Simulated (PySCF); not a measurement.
**CH3F3SeSi: core binding energies at several levels of theory**

Aim: compute the core binding energies of CH3F3SeSi (`FC(F)(F)[Se][SiH3]`) at several levels, and see how far they spread and what each costs.

Programs: PySCF 2.14.0, with density-fitted response routines of our own. Each step states its level of theory. These are calculated values for one molecule in the gas phase, unless marked as measured. Atoms are numbered from 0 throughout.

### Step 1. The starting structure

9 atoms, charge 0, multiplicity 1; geometry from: GFN2-xTB. The atoms were then displaced at random by about 0.01 Å, so the start is not that level's minimum.

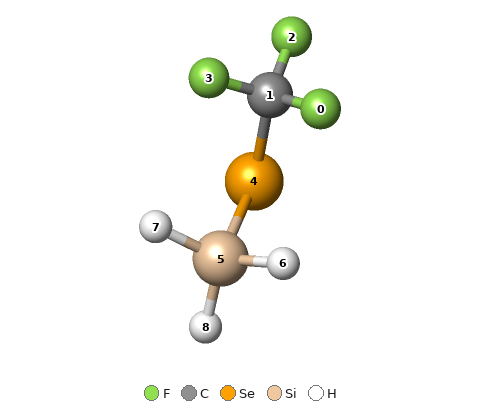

The starting geometry (fluorine green, carbon grey, selenium orange, silicon light orange, hydrogen white), atoms numbered.

### Step 2. Relaxing the molecule at PBE0-D3(BJ)/def2-SVP

What the job is given:

```
{"job": {"xc": "PBE0", "basis": "def2-SVP", "d3": "d3bj", "grid": 1, "shake": 0.01, "kind": "geom"}, "charge": 0, "multiplicity": 1}
F     -0.884690     1.259740     0.744150
C     -1.454780     0.462590    -0.168680
F     -2.676370     0.927850    -0.464410
F     -1.566810    -0.715540     0.429760
Se    -0.361710     0.328930    -1.784040
Si     1.505940    -0.467180    -0.672490
H      1.921220     0.547650     0.292210
H      1.127530    -1.714610    -0.031090
H      2.447480    -0.646580    -1.748010
```

Started as:

```console
OMP_NUM_THREADS=1 python probes_run.py task.json out
```

This one command runs all jobs of the session in turn.

Standard output:

```text
step   0  E = -3029.12454019  max force = 0.020062
step   1  E = -3029.12777529  max force = 0.003567
step   2  E = -3029.12794379  max force = 0.002181
step   3  E = -3029.12797666  max force = 0.000796
step   4  E = -3029.12798337  max force = 0.000269
optimisation converged
```

Wall time 35 s (1 thread of Arm Neoverse V1, shared host); peak memory 0.51 GiB.

Relaxation path:

```
step  energy from step 0 (eV)  largest force component (eV/Å)
   0                   0.0000                          1.0316
   1                  -0.0880                          0.1834
   2                  -0.0926                          0.1122
   3                  -0.0935                          0.0409
   4                  -0.0937                          0.0138
```

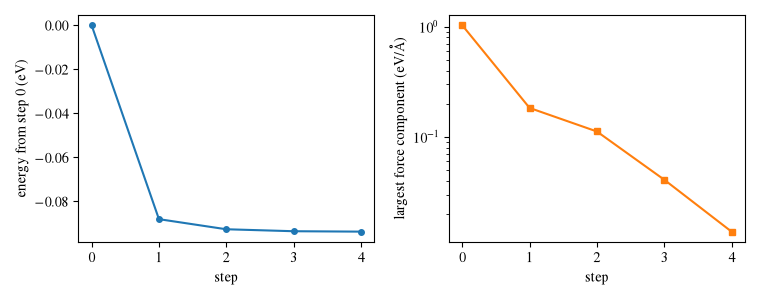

Energy and largest force along the relaxation.

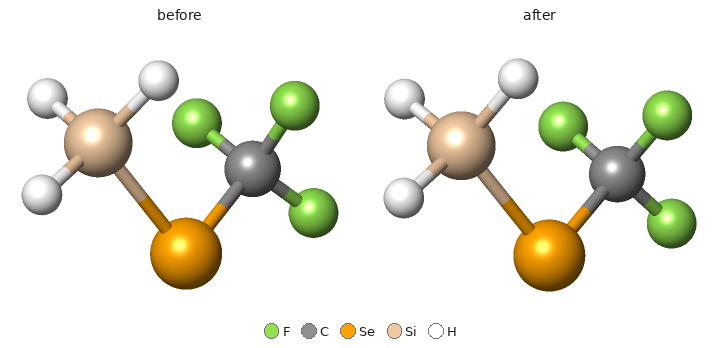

The geometry before (left) and after (right).

Close pairs (by a distance rule), those that changed most:

```
   bond  before (Å)  after (Å)  change (Å)
 Si5–H8       1.441      1.490      +0.050
 Si5–H7       1.453      1.489      +0.037
 Si5–H6       1.460      1.490      +0.029
Se4–Si5       2.315      2.296      -0.018
  C1–F2       1.340      1.325      -0.015
  F0–C1       1.339      1.329      -0.011
 C1–Se4       1.955      1.965      +0.010
  C1–F3       1.326      1.330      +0.003
```

The end geometry stands in the next job.

```
                         at the end point                value
rotational constants (GHz, main isotopes)  2.810, 1.421, 1.142
                        dipole moment (D)                 1.65
```

### Step 3. X-ray photoelectron lines: SCAN, X2C

What the job is given:

```
{"job": {"kind": "xps"}, "charge": 0, "multiplicity": 1}
F     -1.035469     1.353876     0.706241
C     -1.492748     0.472012    -0.176152
F     -2.696421     0.862966    -0.569639
F     -1.616990    -0.691703     0.454755
Se    -0.334666     0.341756    -1.758112
Si     1.511763    -0.465482    -0.656972
H      1.995995     0.512671     0.357060
H      1.215247    -1.773725    -0.009564
H      2.510437    -0.629881    -1.750660
```

Method: delta-SCF UKS SCAN, pcX-2 on the ionised atom, pcseg-1 elsewhere, spin-free X2C.

Standard output:

```text
ground state, core basis on atom 0 (F), 147 functions
  cycle   1  E = -3052.97940856  |g| = 8.65e-01
  cycle   2  E = -3052.69626774  |g| = 1.58e+00
  cycle   3  E = -3053.10637137  |g| = 8.03e-02
  cycle   4  E = -3053.10748955  |g| = 5.46e-02
  cycle   5  E = -3053.10835736  |g| = 9.20e-03
  cycle   6  E = -3053.10836763  |g| = 5.41e-03
  cycle   7  E = -3053.10837101  |g| = 1.75e-03
  cycle   8  E = -3053.10837144  |g| = 4.90e-04
  E(ground) = -3053.14317155 Eh
hole in F 1s of atom 0
  cycle   1  E = -3026.70024559  |g| = 2.58e+00
  cycle   2  E = -3025.65733711  |g| = 2.53e+00
  cycle   3  E = -3027.10201454  |g| = 9.32e-01
  cycle   4  E = -3027.48157517  |g| = 4.81e-01
  cycle   5  E = -3027.58939535  |g| = 8.82e-02
  cycle   6  E = -3027.59137820  |g| = 5.55e-02
  cycle   7  E = -3027.59248799  |g| = 1.11e-02
  cycle   8  E = -3027.59255087  |g| = 3.58e-03
  cycle   9  E = -3027.59255505  |g| = 1.64e-03
  cycle  10  E = -3027.59255923  |g| = 6.34e-04
  cycle  11  E = -3027.59255730  |g| = 2.17e-04
  E(ion) = -3027.63467923 Eh   <S^2> = 0.7577   hole on atom = 1.000   binding energy = 694.121 eV
ground state, core basis on atom 1 (C), 147 functions
  cycle   1  E = -3053.07812296  |g| = 1.10e-01
  cycle   2  E = -3053.07533815  |g| = 1.62e-01
  cycle   3  E = -3053.07941648  |g| = 1.82e-02
  cycle   4  E = -3053.07946328  |g| = 7.77e-03
  cycle   5  E = -3053.07947609  |g| = 8.14e-04
  cycle   6  E = -3053.07947513  |g| = 2.37e-04
  E(ground) = -3053.11075751 Eh
hole in C 1s of atom 1
  cycle   1  E = -3041.55243845  |g| = 1.51e+00
  cycle   2  E = -3032.41424398  |g| = 3.91e+00
  cycle   3  E = -3041.69241815  |g| = 8.89e-01
  cycle   4  E = -3041.98217613  |g| = 6.11e-01
  cycle   5  E = -3042.09957872  |g| = 1.49e-01
  cycle   6  E = -3042.10867097  |g| = 3.86e-02
  cycle   7  E = -3042.10952032  |g| = 1.27e-02
  cycle   8  E = -3042.10958724  |g| = 7.66e-03
  cycle   9  E = -3042.10960894  |g| = 2.28e-03
  cycle  10  E = -3042.10961482  |g| = 8.15e-04
  cycle  11  E = -3042.10961254  |g| = 5.32e-04
  cycle  12  E = -3042.10961409  |g| = 1.69e-04
  E(ion) = -3042.14468766 Eh   <S^2> = 0.7748   hole on atom = 1.000   binding energy = 298.402 eV
ground state, core basis on atom 5 (Si), 158 functions
  cycle   1  E = -3053.15629741  |g| = 2.88e-01
  cycle   2  E = -3053.15639248  |g| = 3.71e-02
  cycle   3  E = -3053.15637074  |g| = 2.86e-02
  cycle   4  E = -3053.15649581  |g| = 7.96e-03
  cycle   5  E = -3053.15651028  |g| = 1.12e-03
  cycle   6  E = -3053.15650885  |g| = 2.68e-04
  E(ground) = -3053.14762947 Eh
hole in Si 1s of atom 5
  cycle   1  E = -2984.19201270  |g| = 4.35e+00
  cycle   2  E = -2983.99888291  |g| = 2.24e+00
  cycle   3  E = -2984.57364026  |g| = 9.58e-01
  cycle   4  E = -2985.14890597  |g| = 4.13e-01
  cycle   5  E = -2985.24473206  |g| = 1.75e-01
  cycle   6  E = -2985.25374222  |g| = 7.14e-02
  cycle   7  E = -2985.25550356  |g| = 1.36e-02
  cycle   8  E = -2985.25560329  |g| = 6.66e-03
  cycle   9  E = -2985.25562089  |g| = 2.03e-03
  cycle  10  E = -2985.25562173  |g| = 5.35e-04
  cycle  11  E = -2985.25562218  |g| = 3.94e-04
  E(ion) = -2985.25554894 Eh   <S^2> = 0.7530   hole on atom = 1.000   binding energy = 1847.438 eV
hole in Si 2p of atom 5
  cycle   1  E = -3048.85013774  |g| = 1.23e+00
  cycle   2  E = -3048.49024864  |g| = 1.24e+00
  cycle   3  E = -3049.05492210  |g| = 4.11e-01
  cycle   4  E = -3049.16961490  |g| = 1.32e-01
  cycle   5  E = -3049.17617116  |g| = 8.26e-02
  cycle   6  E = -3049.17860175  |g| = 1.21e-02
  cycle   7  E = -3049.17865634  |g| = 4.88e-03
  cycle   8  E = -3049.17866809  |g| = 2.44e-03
  cycle   9  E = -3049.17866726  |g| = 4.37e-04
  E(ion) = -3049.18236486 Eh   <S^2> = 0.7535   hole on atom = 1.002   binding energy = 107.900 eV
  2p3/2 = 107.648 eV   2p1/2 = 108.273 eV
```

Run time: 21 s. Hardware: 1 thread of Arm Neoverse V1, shared host; peak memory 0.46 GiB.

The holes in one table. −ε is the ground-state orbital energy:

```
       hole  stands for                environment  ΔSCF (eV; 2p as the shell's mean)  −ε (eV)   ⟨S²⟩
  F1s on F0  F0, F2, F3    fluorine of a CF3 group                             694.12    668.2  0.758
  C1s on C1          C1                 CF3 carbon                             298.40    281.3  0.775
Si1s on Si5         Si5  silicon bonded to Se, 3 H                            1847.44   1794.4  0.753
Si2p on Si5         Si5  silicon bonded to Se, 3 H                             107.86     97.2  0.753
```

Each hole run stands for the others of its class of like atoms.

With the spin-orbit splitting: Si5 2p3/2 107.65, 2p1/2 108.27 eV. The table gives each 2p level as the mean over the whole 2p shell (two parts 2p3/2, one part 2p1/2), which differs a little from the single hole in the log.

### Step 4. X-ray photoelectron lines: B3LYP, X2C

Settings changed since step 3:

```diff
@@ -1,2 +1,2 @@
-{"job": {"kind": "xps"}, "charge": 0, "multiplicity": 1}
+{"job": {"kind": "xps", "xc": "B3LYP"}, "charge": 0, "multiplicity": 1}
 F     -1.035469     1.353876     0.706241
```

With the program's defaults for keys left out, this is: delta-SCF UKS B3LYP, pcX-2 on the ionised atom, pcseg-1 elsewhere, spin-free X2C.

Standard output:

```text
ground state, core basis on atom 0 (F), 147 functions
  cycle   1  E = -3052.97920540  |g| = 9.12e-01
  cycle   2  E = -3052.72669802  |g| = 1.54e+00
  cycle   3  E = -3053.13066370  |g| = 5.37e-02
  cycle   4  E = -3053.13112834  |g| = 3.88e-02
  cycle   5  E = -3053.13161245  |g| = 4.88e-03
  cycle   6  E = -3053.13161311  |g| = 1.59e-03
  cycle   7  E = -3053.13161370  |g| = 4.94e-04
  E(ground) = -3053.13553178 Eh
hole in F 1s of atom 0
  cycle   1  E = -3026.73656589  |g| = 2.60e+00
  cycle   2  E = -3026.22959127  |g| = 2.37e+00
  cycle   3  E = -3027.39869172  |g| = 6.90e-01
  cycle   4  E = -3027.54656473  |g| = 4.42e-01
  cycle   5  E = -3027.63454898  |g| = 5.10e-02
  cycle   6  E = -3027.63505496  |g| = 3.40e-02
  cycle   7  E = -3027.63552878  |g| = 5.16e-03
  cycle   8  E = -3027.63554197  |g| = 1.33e-03
  cycle   9  E = -3027.63554160  |g| = 4.85e-04
  E(ion) = -3027.63939297 Eh   <S^2> = 0.7551   hole on atom = 1.000   binding energy = 693.785 eV
ground state, core basis on atom 1 (C), 147 functions
  cycle   1  E = -3053.09451122  |g| = 9.10e-02
  cycle   2  E = -3053.09292440  |g| = 1.28e-01
  cycle   3  E = -3053.09557014  |g| = 8.54e-03
  cycle   4  E = -3053.09558416  |g| = 2.87e-03
  cycle   5  E = -3053.09558742  |g| = 4.35e-04
  E(ground) = -3053.09914615 Eh
hole in C 1s of atom 1
  cycle   1  E = -3041.57438912  |g| = 1.51e+00
  cycle   2  E = -3035.05267265  |g| = 3.57e+00
  cycle   3  E = -3041.87891962  |g| = 6.62e-01
  cycle   4  E = -3042.06668431  |g| = 4.16e-01
  cycle   5  E = -3042.12317565  |g| = 1.21e-01
  cycle   6  E = -3042.12825988  |g| = 1.96e-02
  cycle   7  E = -3042.12844737  |g| = 6.66e-03
  cycle   8  E = -3042.12848107  |g| = 1.63e-03
  cycle   9  E = -3042.12848603  |g| = 1.32e-03
  cycle  10  E = -3042.12848563  |g| = 4.36e-04
  E(ion) = -3042.13201059 Eh   <S^2> = 0.7640   hole on atom = 1.000   binding energy = 298.431 eV
ground state, core basis on atom 5 (Si), 158 functions
  cycle   1  E = -3053.14672659  |g| = 1.65e-01
  cycle   2  E = -3053.14676113  |g| = 4.20e-02
  cycle   3  E = -3053.14675515  |g| = 3.32e-02
  cycle   4  E = -3053.14698116  |g| = 8.97e-03
  cycle   5  E = -3053.14700392  |g| = 1.22e-03
  cycle   6  E = -3053.14700047  |g| = 1.05e-04
  E(ground) = -3053.15072597 Eh
hole in Si 1s of atom 5
  cycle   1  E = -2984.22193726  |g| = 4.39e+00
  cycle   2  E = -2984.33041521  |g| = 2.11e+00
  cycle   3  E = -2984.89620931  |g| = 7.81e-01
  cycle   4  E = -2985.23081364  |g| = 3.38e-01
  cycle   5  E = -2985.30217178  |g| = 9.85e-02
  cycle   6  E = -2985.30509471  |g| = 4.13e-02
  cycle   7  E = -2985.30565676  |g| = 6.26e-03
  cycle   8  E = -2985.30568092  |g| = 2.06e-03
  cycle   9  E = -2985.30568316  |g| = 4.51e-04
  E(ion) = -2985.30938507 Eh   <S^2> = 0.7520   hole on atom = 1.000   binding energy = 1846.057 eV
hole in Si 2p of atom 5
  cycle   1  E = -3048.85019255  |g| = 1.22e+00
  cycle   2  E = -3048.69430673  |g| = 1.11e+00
  cycle   3  E = -3049.12408600  |g| = 2.90e-01
  cycle   4  E = -3049.17925904  |g| = 9.30e-02
  cycle   5  E = -3049.18315511  |g| = 4.72e-02
  cycle   6  E = -3049.18393007  |g| = 6.02e-03
  cycle   7  E = -3049.18394737  |g| = 1.56e-03
  cycle   8  E = -3049.18394764  |g| = 8.85e-04
  cycle   9  E = -3049.18394887  |g| = 1.90e-04
  E(ion) = -3049.18765138 Eh   <S^2> = 0.7535   hole on atom = 1.002   binding energy = 107.841 eV
  2p3/2 = 107.584 eV   2p1/2 = 108.205 eV
```

It took 37 s on 1 thread of Arm Neoverse V1, shared host; peak memory 0.66 GiB.

Binding energies by hole, beside the orbital energy of the ground state; the difference holds orbital relaxation and, for a density functional, its self-interaction error:

```
       hole  stands for                environment  ΔSCF (eV; 2p as the shell's mean)  −ε (eV)   ⟨S²⟩
  F1s on F0  F0, F2, F3    fluorine of a CF3 group                             693.79    673.6  0.755
  C1s on C1          C1                 CF3 carbon                             298.43    284.6  0.764
Si1s on Si5         Si5  silicon bonded to Se, 3 H                            1846.06   1803.9  0.752
Si2p on Si5         Si5  silicon bonded to Se, 3 H                             107.79     99.8  0.754
```

Each hole run stands for the others of its class of like atoms.

With the spin-orbit splitting: Si5 2p3/2 107.58, 2p1/2 108.21 eV. The table gives each 2p level as the mean over the whole 2p shell (two parts 2p3/2, one part 2p1/2), which differs a little from the single hole in the log.

### Step 5. Core holes by ΔSCF: PBE0, X2C

Settings changed since step 4:

```diff
@@ -1,2 +1,2 @@
-{"job": {"kind": "xps", "xc": "B3LYP"}, "charge": 0, "multiplicity": 1}
+{"job": {"kind": "xps", "xc": "PBE0"}, "charge": 0, "multiplicity": 1}
 F     -1.035469     1.353876     0.706241
```

Level: delta-SCF UKS PBE0, pcX-2 on the ionised atom, pcseg-1 elsewhere, spin-free X2C.

Standard output:

```text
ground state, core basis on atom 0 (F), 147 functions
  cycle   1  E = -3052.18984191  |g| = 8.72e-01
  cycle   2  E = -3052.00354113  |g| = 1.38e+00
  cycle   3  E = -3052.33245679  |g| = 4.47e-02
  cycle   4  E = -3052.33283263  |g| = 3.02e-02
  cycle   5  E = -3052.33313607  |g| = 4.00e-03
  cycle   6  E = -3052.33314210  |g| = 1.06e-03
  cycle   7  E = -3052.33314088  |g| = 4.71e-04
  E(ground) = -3052.33621404 Eh
hole in F 1s of atom 0
  cycle   1  E = -3025.95502511  |g| = 2.60e+00
  cycle   2  E = -3025.71462369  |g| = 2.20e+00
  cycle   3  E = -3026.70558545  |g| = 5.74e-01
  cycle   4  E = -3026.79348871  |g| = 3.81e-01
  cycle   5  E = -3026.85660772  |g| = 3.68e-02
  cycle   6  E = -3026.85693738  |g| = 2.19e-02
  cycle   7  E = -3026.85715430  |g| = 3.64e-03
  cycle   8  E = -3026.85715875  |g| = 9.66e-04
  cycle   9  E = -3026.85715982  |g| = 3.43e-04
  E(ion) = -3026.86014476 Eh   <S^2> = 0.7558   hole on atom = 1.000   binding energy = 693.239 eV
ground state, core basis on atom 1 (C), 147 functions
  cycle   1  E = -3052.29698397  |g| = 1.07e-01
  cycle   2  E = -3052.29547275  |g| = 1.32e-01
  cycle   3  E = -3052.29827733  |g| = 1.33e-02
  cycle   4  E = -3052.29830702  |g| = 2.89e-03
  cycle   5  E = -3052.29831168  |g| = 3.22e-04
  E(ground) = -3052.30098241 Eh
hole in C 1s of atom 1
  cycle   1  E = -3040.79660839  |g| = 1.51e+00
  cycle   2  E = -3036.16285511  |g| = 3.31e+00
  cycle   3  E = -3041.18453491  |g| = 5.37e-01
  cycle   4  E = -3041.30030065  |g| = 3.51e-01
  cycle   5  E = -3041.34606875  |g| = 9.09e-02
  cycle   6  E = -3041.34896983  |g| = 1.78e-02
  cycle   7  E = -3041.34909178  |g| = 1.01e-02
  cycle   8  E = -3041.34913508  |g| = 4.32e-03
  cycle   9  E = -3041.34914356  |g| = 1.12e-03
  cycle  10  E = -3041.34914603  |g| = 3.63e-04
  E(ion) = -3041.35177605 Eh   <S^2> = 0.7695   hole on atom = 1.000   binding energy = 297.943 eV
ground state, core basis on atom 5 (Si), 158 functions
  cycle   1  E = -3052.34681848  |g| = 2.09e-01
  cycle   2  E = -3052.34683221  |g| = 3.50e-02
  cycle   3  E = -3052.34675636  |g| = 3.50e-02
  cycle   4  E = -3052.34703579  |g| = 6.24e-03
  cycle   5  E = -3052.34704074  |g| = 9.04e-04
  cycle   6  E = -3052.34704273  |g| = 8.66e-05
  E(ground) = -3052.34987106 Eh
hole in Si 1s of atom 5
  cycle   1  E = -2983.45208432  |g| = 4.38e+00
  cycle   2  E = -2983.73064380  |g| = 1.96e+00
  cycle   3  E = -2984.23468619  |g| = 6.78e-01
  cycle   4  E = -2984.48474041  |g| = 2.79e-01
  cycle   5  E = -2984.53337914  |g| = 7.59e-02
  cycle   6  E = -2984.53513428  |g| = 2.89e-02
  cycle   7  E = -2984.53541810  |g| = 4.10e-03
  cycle   8  E = -2984.53542869  |g| = 1.40e-03
  cycle   9  E = -2984.53543049  |g| = 3.63e-04
  E(ion) = -2984.53824744 Eh   <S^2> = 0.7521   hole on atom = 1.000   binding energy = 1845.248 eV
hole in Si 2p of atom 5
  cycle   1  E = -3048.06223362  |g| = 1.22e+00
  cycle   2  E = -3047.99383468  |g| = 1.01e+00
  cycle   3  E = -3048.34928064  |g| = 2.55e-01
  cycle   4  E = -3048.39170402  |g| = 7.83e-02
  cycle   5  E = -3048.39444792  |g| = 3.84e-02
  cycle   6  E = -3048.39495959  |g| = 4.55e-03
  cycle   7  E = -3048.39497060  |g| = 1.27e-03
  cycle   8  E = -3048.39497160  |g| = 8.12e-04
  cycle   9  E = -3048.39497253  |g| = 2.13e-04
  E(ion) = -3048.39778886 Eh   <S^2> = 0.7545   hole on atom = 1.002   binding energy = 107.542 eV
  2p3/2 = 107.287 eV   2p1/2 = 107.905 eV
```

It took 36 s on 1 thread of Arm Neoverse V1, shared host; peak memory 0.75 GiB.

Binding energies by hole, beside the orbital energy of the ground state; the difference holds orbital relaxation and, for a density functional, its self-interaction error:

```
       hole  stands for                environment  ΔSCF (eV; 2p as the shell's mean)  −ε (eV)   ⟨S²⟩
  F1s on F0  F0, F2, F3    fluorine of a CF3 group                             693.24    676.0  0.756
  C1s on C1          C1                 CF3 carbon                             297.94    286.0  0.769
Si1s on Si5         Si5  silicon bonded to Se, 3 H                            1845.25   1807.7  0.752
Si2p on Si5         Si5  silicon bonded to Se, 3 H                             107.49    100.6  0.754
```

Each hole run stands for the others of its class of like atoms.

With the spin-orbit splitting: Si5 2p3/2 107.29, 2p1/2 107.90 eV. The table gives each 2p level as the mean over the whole 2p shell (two parts 2p3/2, one part 2p1/2), which differs a little from the single hole in the log.

(Continued in part 2 of 3.)
